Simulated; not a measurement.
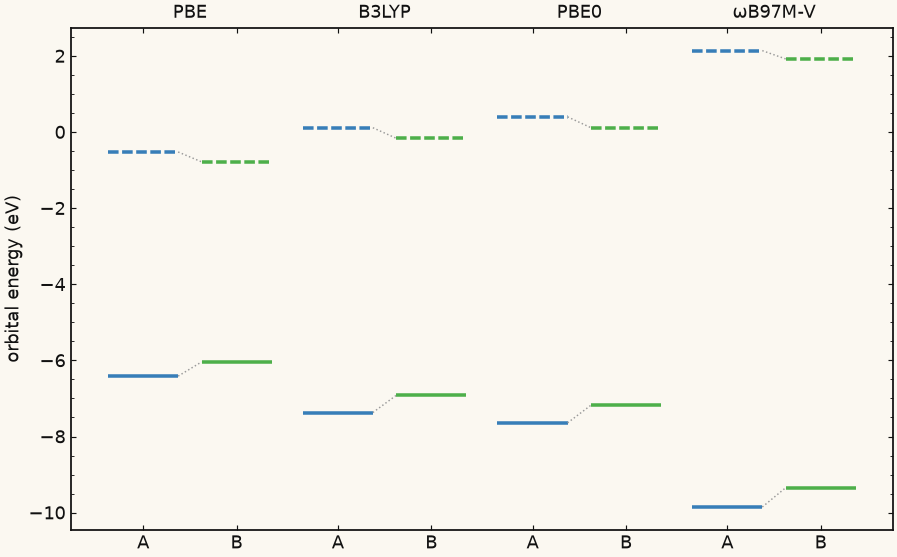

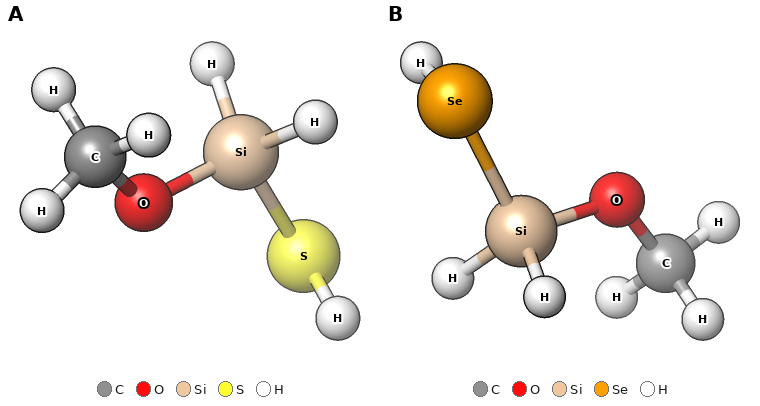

One change: A, CH₆OSSi (SMILES CO[SiH2]S), becomes B, CH₆OSeSi (SMILES CO[SiH2][SeH]). SH on Si is replaced by SeH. HOMO (solid) and LUMO (dashed) computed in def2-TZVPP at PBE0-D4/def2-TZVP geometries, both minima by their frequencies, gas phase. Empty levels above zero depend strongly on the basis.

What does the change do to HOMO and LUMO?

PBE: the HOMO rises by 0.37 eV, the LUMO falls by 0.26 eV, and the separation goes from 5.89 to 5.26 eV. B3LYP: the HOMO rises by 0.45 eV, the LUMO falls by 0.28 eV, and the separation goes from 7.48 to 6.76 eV. PBE0: the HOMO rises by 0.46 eV, the LUMO falls by 0.29 eV, and the separation goes from 8.04 to 7.29 eV. ωB97M-V: the HOMO rises by 0.51 eV, the LUMO falls by 0.22 eV, and the separation goes from 11.99 to 11.27 eV.

Do the functionals agree on the effect?

They agree on the direction for both levels; the HOMO shift lies between 0.37 and 0.51 eV and the LUMO shift between −0.29 and −0.22 eV, while the separations themselves differ by up to 6.1 eV between functionals.

Note: one conformer of each flexible molecule.
